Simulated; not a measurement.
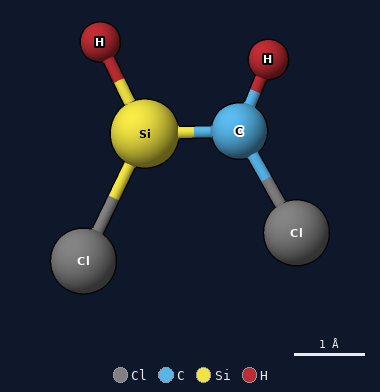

Starting structure of CH₂Cl₂Si. Style: ball-and-stick. Shown at a tilt.



Theory: RKS PBE-D4/def2-SVP.

Input
```yaml
crystal:
  periodic: [false, false, false]
  atoms:
    - {symbol: Cl, position_ang: [0.446127, -0.361127, -1.966671]}
    - {symbol: C, position_ang: [0.676631, -0.161713, -0.294250]}
    - {symbol: Si, position_ang: [-0.412976, 0.143782, 0.493361]}
    - {symbol: Cl, position_ang: [-2.202460, 0.323666, -0.455473]}
    - {symbol: H, position_ang: [1.620452, -0.245360, 0.284906]}
    - {symbol: H, position_ang: [-0.127774, 0.300752, 1.938127]}
basis:
  gaussian: {orbitals: def2-SVP}
hamiltonian: {xc: pbe, dispersion: d4}
relax: {f_tol: 0.03, max_steps: 250}
```

Command:
```bash
dft run in.yaml --threads 2 --pin off --events-out ev --progress --plain --max-ram 4352MiB
```

> Predict the outcome.

The largest moves after the best rigid fit, 0.40 Å, are those of Cl1 and Cl4. Largest moves by element: Cl 0.40 Å, H 0.34 Å, C 0.19 Å, Si 0.16 Å. Among the contacts that change: Cl1–Cl4 3.125 → 3.905 Å, Cl1–Si3 2.654 → 3.088 Å, C2–Si3 1.379 → 1.729 Å, Cl1–C2 1.700 → 1.731 Å. Among the angles between lasting bonds that change: Cl4–Si3–H6 128.0° → 113.8°, Cl1–C2–H5 128.3° → 114.6°, Cl1–C2–Si3 118.7° → 126.4°. After 5 geometry steps the energy has fallen by 4.034 eV. Largest force component: 20 eV/Å at the start, 0.015 eV/Å at the end. Cost: 8 s on 2 threads of Intel Xeon Platinum 8259CL @ 2.50GHz, with other jobs on the host.

History of the run:

| step | E − E(0), eV | largest force component, eV/Å |
| --- | --- | --- |
| 0 | 0.0000 | 19.8253 |
| 1 | -3.0488 | 7.5549 |
| 2 | -3.9233 | 1.9750 |
| 3 | -4.0311 | 0.3552 |
| 4 | -4.0341 | 0.1323 |
| 5 | -4.0344 | 0.0153 |

The structure at the end:

```xyz
6

Cl    0.8043   -0.4474   -2.1268
C     0.8182   -0.2038   -0.4131
Si   -0.5445    0.1795    0.5799
Cl   -2.4516    0.4116   -0.1496
H     1.8107   -0.3115    0.0581
H    -0.4372    0.3717    2.0515
```

The end point in the same view:

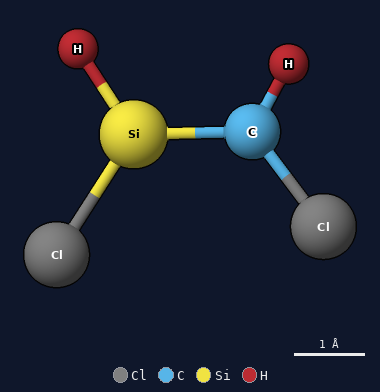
